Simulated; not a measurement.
# F₄Ge···H₂O: what the fields show

Input file:

```
crystal:
  periodic: [false, false, false]
  atoms:
    - { symbol: Ge, position_ang: [0.0, 0.0, 0.0] }
    - { symbol: F, position_ang: [0.0, 0.0, 2.03] }
    - { symbol: F, position_ang: [1.5842, 0.0, -0.5594] }
    - { symbol: F, position_ang: [-0.7913, 1.3709, -0.5594] }
    - { symbol: F, position_ang: [-0.7913, -1.3709, -0.5594] }
    - { symbol: O, position_ang: [-1.9644, 0.0, 0.6527] }
    - { symbol: H, position_ang: [-2.5095, -0.6297, 0.0813] }
    - { symbol: H, position_ang: [-1.1899, 0.0, 1.7453] }
basis:
  gaussian: { orbitals: def2-SVP }
hamiltonian:
  xc: pbe0
  dispersion: d4
relax:
  f_tol: 0.15
  max_steps: 25
  restrain:
    - { distance: [0, 5], at: 2.97, k: 30.0 }
    - { distance: [7, 1], at: 2.12, k: 30.0 }
    - { distance: [0, 1], at: 1.68, k: 30.0 }
    - { distance: [7, 5], at: 1.01, k: 30.0 }
output:
  orbitals: {}
```

Run with:

```sh
dft run input.yaml --threads 4 --pin off --max-ram 5120MiB --backend cpu --events-out ev --progress --plain --runs-dir out
```

The fields are those of the run's last geometry, not of the input's.

Not at a stationary point (largest force 1.0 eV/Å).

Theory: RKS PBE0-D4/def2-SVP.

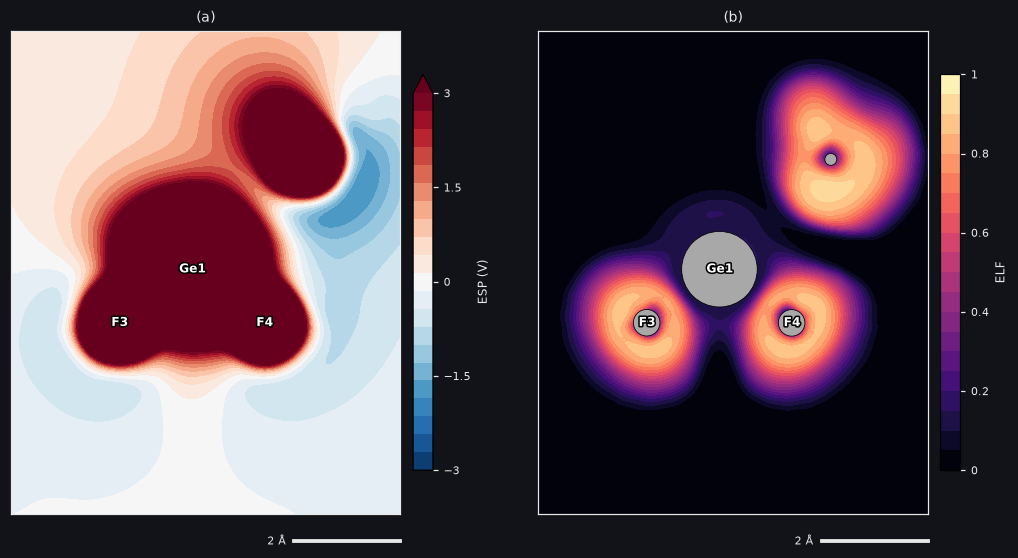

Figure 1. (a) molecular electrostatic potential; (b) ELF on the plane of atoms F3, Ge1 and F4. Grey discs cover the atomic cores in the ELF map.

### What does the map show?

The plane passes through Ge and F nuclei.
Ge–F (1.69 Å): the ELF peaks at about 0.80 in the valence shell of F, 0.5 Å from its nucleus, and is about 0.25 at the midpoint.
The ELF also peaks beside F4 and F3, away from the bonds: lone-pair regions.
Outside the dense part of the complex the potential is most negative (−1.9 V) near O6, which lies off the plane.

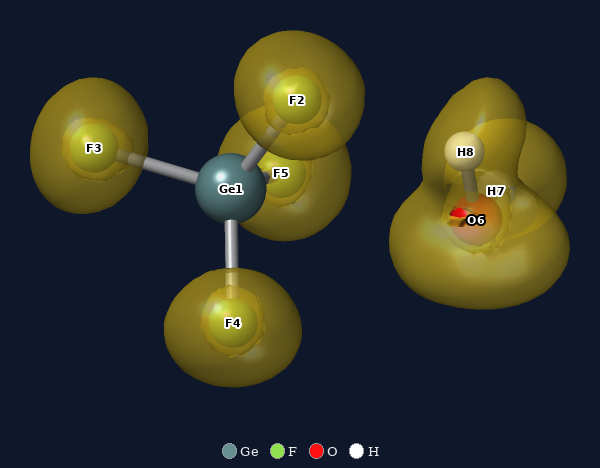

Figure 2. Isosurface of the electron localisation function at 0.75 (yellow), seen from one side. Core shells and regions of very low density are left out.

### What do the ELF domains correspond to?

The ELF exceeds this value in four regions wrapped around F (the valence shell of each) and one joined region spread over several atoms (H, O), in which their bonds and any lone pairs are merged.


Ge1···O6 (2.96 Å): the ELF dips to about 0.05 between them.

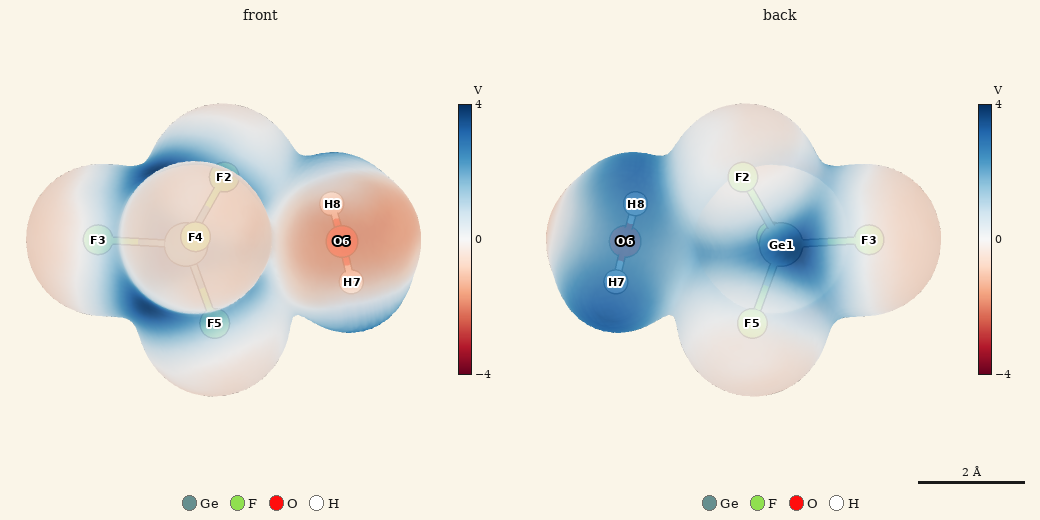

Figure 3. The electrostatic potential painted on the density surface at 0.004 e/bohr³, seen from the front and from behind; the colour scale runs from red (negative) to blue (positive).

### Which sites attract a positive test charge, and which a negative one?

A positive charge is drawn to the negative regions and a negative charge to the positive ones. The most negative region (about −1.7 V) lies over O6, the most positive (about +3.7 V) over Ge1. O6 is a likely acceptor of a hydrogen bond.

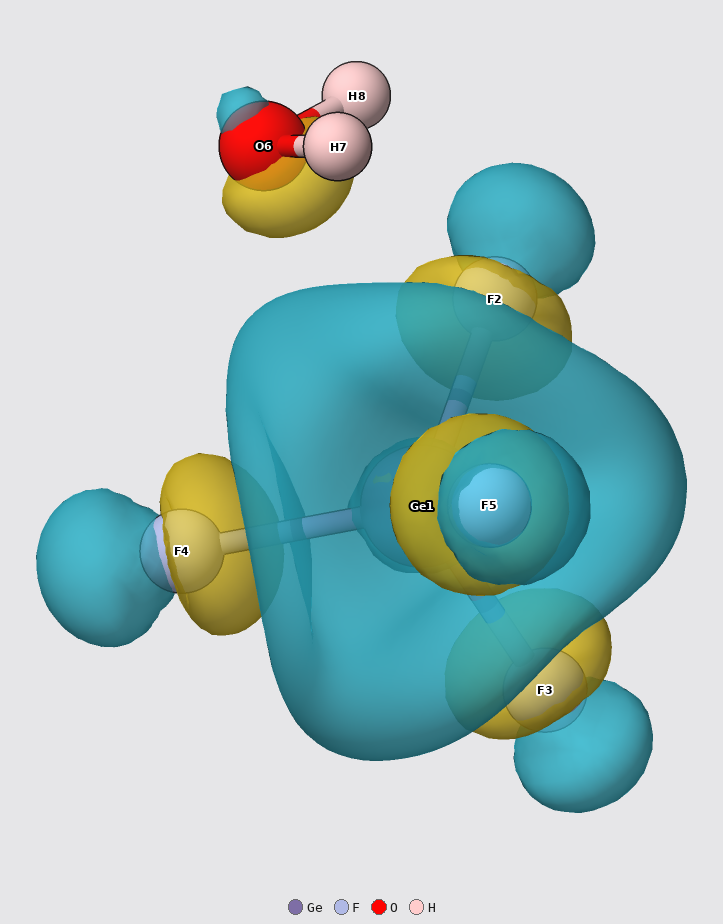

Figure 4. The LUMO at ±0.1 Å⁻³ᐟ² (yellow and cyan are the two phases), seen at an oblique angle.

### What is the character of this orbital?

By Hirshfeld shares it lies mainly on Ge1 (about 45 %), F4 (about 15 %), F5 (about 15 %), F2 (about 10 %) and F3 (about 10 %). Its energy is −1.50 eV.

The PBE0-D4/def2-SVP relaxation behind this (8 atoms in its input) needed 70 s of wall time on 4 threads of AMD EPYC 7R43 (Zen 3), with a peak memory of 0.29 GiB. The host was shared with other jobs. The program was a development build.
